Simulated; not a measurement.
# K2Ru: one candidate of a structure search, part 3 of 3

Where does this trial cell of K2Ru go when cell and atoms are let free?

DFT PBE, scalar-relativistic, plane waves, PAW.

## Step 4: Final relaxation

The end of the coarse run is the new start.

input.yaml

```yaml
crystal:
  lattice:
    - [6.0108773306, 0.0, 0.0]
    - [0.0, 6.0108773306, 0.0]
    - [0.0, 0.0, 24.9006598]
  atoms:
    - { symbol: K, position: [0.0, 0.5, 0.2975095772] }
    - { symbol: K, position: [0.5, 0.0, 0.2975095772] }
    - { symbol: Ru, position: [0.0, 0.0, 0.2975208518] }
  periodic: [true, true, false]
basis:
  ecutwfc: 420
kpoints:
  mp_grid: { grid: [8, 8, 1] }
hamiltonian:
  xc: pbe
scf:
  occupations: { method: gaussian, width: 0.1 }
output:
  forces: true
  stress: true
  eigenvalues: true
relax:
  adjacent_minimum: "off"
  f_tol: 0.01
  max_steps: 80
  cell: { stress_2d_tol: 0.02 }
```

Command:

```
> dft run input.yaml --threads 1 --pin off --max-ram 2048MiB --backend cpu --events-out ev --progress --plain --runs-dir out
```

Log (excerpt; [...] marks lines left out):

```text
Warning: the atoms were moved onto the symmetric positions of the space group found under crystal.symmetry.tolerance 1.0e-5 (fractional; no operation is sought that the atoms, as they stand in a round, miss by more than twice it, and no atom is moved by as much as it), and the run uses [...]
Warning: RAYON_NUM_THREADS=1 ignored (pool sized by the plan → 1); use --threads N
[...]
Pseudopotentials: kind: paw
Pseudopotential: K, paw, valence charge 9, recommended cutoff 420 eV (normal), K.paw
Pseudopotential: Ru, paw, valence charge 16, recommended cutoff 420 eV (normal), Ru.paw
[...]
  ° read free of the cell's end (the report's vacuum.weakly_bound_levels)
--- Relaxed structure (3 steps of the walk, 3 accepted, 1 SCFs on fresh bases) ---
  F+E_penalty+E_count = -8948.44127145 eV   max|allowed force component| = 5.259e-30 eV/Å   (the final SCF, on the basis selected at the relaxed cell)
  cell:  # Å, volume = 966.5723 Å³
    - [6.230339987479844, 2.398351416169824e-34, 0.0]
    - [2.398351416169824e-34, 6.230339987479844, 0.0]
    - [0.0, 0.0, 24.9006598]
  atoms:
    - { symbol: K, position: [-6.50827655409253e-36, 0.5, 0.29751333539999997] }
    - { symbol: K, position: [0.5, 1.66878885942597e-37, 0.29751333539999997] }
    - { symbol: Ru, position: [4.505729922431683e-36, 1.6687888617572346e-37, 0.29751333539999997] }
```

Run time: 2.8 min. Hardware: 1 thread of Intel Xeon Platinum 8259CL at 2.50GHz (Skylake/Cascade Lake), shared host; peak memory 0.99 GiB.

Relaxation path:

| step | energy from step 1 (eV/cell) | largest force component (eV/Å) | area (Å²) |
| --- | --- | --- | --- |
| 1 | 0.0000 | 0.0000 | 36.131 |
| 2 | -0.0044 | 0.0000 | 36.411 |
| 3 | -0.0214 | 0.0000 | 38.817 |
| 4 | -0.0218 | 0.0000 | 38.817 |

Step 1 is the start. The plane-wave basis is chosen anew at step 4, where the geometry repeats and the energy can jump.

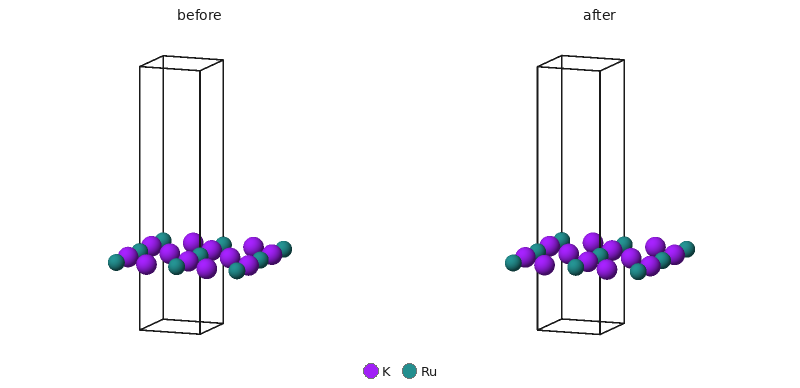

The sheet before (left) and after (right) the relaxation, at one scale.

|  | before | after |
| --- | --- | --- |
| a (Å) | 6.011 | 6.230 |
| b (Å) | 6.011 | 6.230 |
| γ (°) | 90.0 | 90.0 |
| area (Å²/atom) | 12.04 | 12.94 |
| thickness between outermost nuclei (Å) | 0.00 | 0.00 |
| shortest distance (Å) | 3.005 | 3.115 |
| layer group | p4/mmm (No. 61) | p4/mmm (No. 61) |

## Step 5: Relaxation repeated from the relaxed cell

input.yaml

```yaml
crystal:
  lattice:
    - [6.2303399875, 0.0, 0.0]
    - [0.0, 6.2303399875, 0.0]
    - [0.0, 0.0, 24.9006598]
  atoms:
    - { symbol: K, position: [0.0, 0.5, 0.2975133354] }
    - { symbol: K, position: [0.5, 0.0, 0.2975133354] }
    - { symbol: Ru, position: [0.0, 0.0, 0.2975133354] }
  periodic: [true, true, false]
basis:
  ecutwfc: 420
kpoints:
  mp_grid: { grid: [8, 8, 1] }
hamiltonian:
  xc: pbe
scf:
  occupations: { method: gaussian, width: 0.1 }
output:
  forces: true
  stress: true
  eigenvalues: true
relax:
  adjacent_minimum: "off"
  f_tol: 0.01
  max_steps: 80
  cell: { stress_2d_tol: 0.02 }
```

Command:

```
> dft run input.yaml --threads 1 --pin off --max-ram 2048MiB --backend cpu --events-out ev --progress --plain --runs-dir out
```

Log (excerpt; [...] marks lines left out):

```text
Warning: RAYON_NUM_THREADS=1 ignored (pool sized by the plan → 1); use --threads N
[...]
[... 4 set-up lines as earlier in the session ...]
[...]
Crystal: 3 atoms, lattice volume = 966.572 Å³
[...]
--- Relaxed structure (1 steps of the walk, 1 accepted, 1 SCFs on fresh bases) ---
  F+E_penalty+E_count = -8948.44127145 eV   max|allowed force component| = 2.104e-29 eV/Å   (the final SCF, on the basis selected at the relaxed cell)
  cell:  # Å, volume = 966.5723 Å³
    - [6.2303399875, 0.0, 0.0]
    - [0.0, 6.2303399875, 0.0]
    - [0.0, 0.0, 24.9006598]
  atoms:
    - { symbol: K, position: [0.0, 0.5, 0.2975133354000001] }
    - { symbol: K, position: [0.5, 0.0, 0.2975133354000001] }
    - { symbol: Ru, position: [0.0, 0.0, 0.2975133354000001] }
```

Wall time 80 s (1 thread of Intel Xeon Platinum 8259CL at 2.50GHz (Skylake/Cascade Lake), shared host); peak memory 0.98 GiB.

Step by step:

| step | energy from step 1 (eV/cell) | largest force component (eV/Å) | area (Å²) |
| --- | --- | --- | --- |
| 1 | 0.0000 | 0.0000 | 38.817 |
| 2 | 0.0000 | 0.0000 | 38.817 |

Step 1 is the start. The plane-wave basis is chosen anew at step 2, where the geometry repeats and the energy can jump.

|  | before | after |
| --- | --- | --- |
| a (Å) | 6.230 | 6.230 |
| b (Å) | 6.230 | 6.230 |
| γ (°) | 90.0 | 90.0 |
| area (Å²/atom) | 12.94 | 12.94 |
| thickness between outermost nuclei (Å) | 0.00 | 0.00 |
| shortest distance (Å) | 3.115 | 3.115 |
| layer group | p4/mmm (No. 61) | p4/mmm (No. 61) |

## Step 6: A run with other settings

input.yaml, as its differences from that of step 5:

```diff
@@ -17,11 +17,7 @@
 scf:
-  occupations: { method: gaussian, width: 0.1 }
+  occupations: { method: fixed }
+  max_iter: 80
 output:
   forces: true
+  eigenvalues: true
   stress: true
-  eigenvalues: true
-relax:
-  adjacent_minimum: "off"
-  f_tol: 0.01
-  max_steps: 80
-  cell: { stress_2d_tol: 0.02 }
```

Command:

```
> dft run input.yaml --threads 1 --pin off --max-ram 2048MiB --backend cpu --events-out ev --progress --plain --runs-dir out
```

Log (excerpt; [...] marks lines left out):

```text
Warning: RAYON_NUM_THREADS=1 ignored (pool sized by the plan → 1); use --threads N
[...]
[... 4 set-up lines as earlier in the session ...]
[...]
Crystal: 3 atoms, lattice volume = 966.572 Å³
[...]
  atom   1  K      0.00000000     0.00000000     0.00000000
  atom   2  K      0.00000000     0.00000000     0.00000000
  atom   3  Ru     0.00000000    -0.00000000     0.00000000
[...]
--- 2D stress c σ (N/m, compression-positive) ---
       -0.045476       0.000000       0.000000
        0.000000      -0.045476       0.000000
        0.000000       0.000000       0.000000
  P = ½ c Tr σ = -0.0455 N/m
--- Band table (eV; the first three rows and the last of 15) ---
[... band rows left out ...]
[...]
  ° read free of the cell's end (the report's vacuum.weakly_bound_levels)
```

Wall time 49 s (1 thread of Intel Xeon Platinum 8259CL at 2.50GHz (Skylake/Cascade Lake), shared host); peak memory 0.95 GiB.

## Step 7: A look at that input

The program finished normally, with warnings (band overlap at count, metallic iterate). Convergence says nothing about whether the input makes sense.

The suspect setting: scf.occupations.method is fixed; scf.occupations.width is missing. What could go wrong: fixed occupations where they can't hold. It still converged here, which does not make the setting sound.

The way back: set scf.occupations.method to gaussian and scf.occupations.width to 0.1.

| run | ending | energy change | gap (eV) | force (eV/Å) | cycles | time |
| --- | --- | --- | --- | --- | --- | --- |
| step 5 | converged | 0 | 0.00 | 0.00 | - | 80 s |
| altered | converged | +13.4 meV/atom (σ→0) | 0.00 | 0.00 | 15 | 49 s |

Changing the smearing moves the energy by +13.4 meV/atom (σ→0 values).

## Step 8: What came out

The summary covers parts 1 to 3. Changes of volume or cell count from the first structure of part 1.

| quantity | value |
| --- | --- |
| symmetry at the end (tolerance 0.05 Å) | layer group p4/mmm (No. 61) |
| relaxed cell | a = 6.230 Å, b = 6.230 Å, γ = 90.0° |
| area | 12.94 Å²/atom |
| thickness between outermost nuclei | 0.00 Å |
| energy over the elements | +1.96 eV/atom |
| gap on the mesh | none (metal) |

**Reading.** The symmetry goes from layer group p4mm (No. 55) to layer group p4/mmm (No. 61), and the area per atom grows by 107.3 % from the first guess. With a positive formation energy it can't be a ground state. No finished test with a distortion of lower symmetry is shown, so the end may be a saddle point. The last relaxation has no spin, and with this many d or unpaired electrons a magnetic state may lie lower.
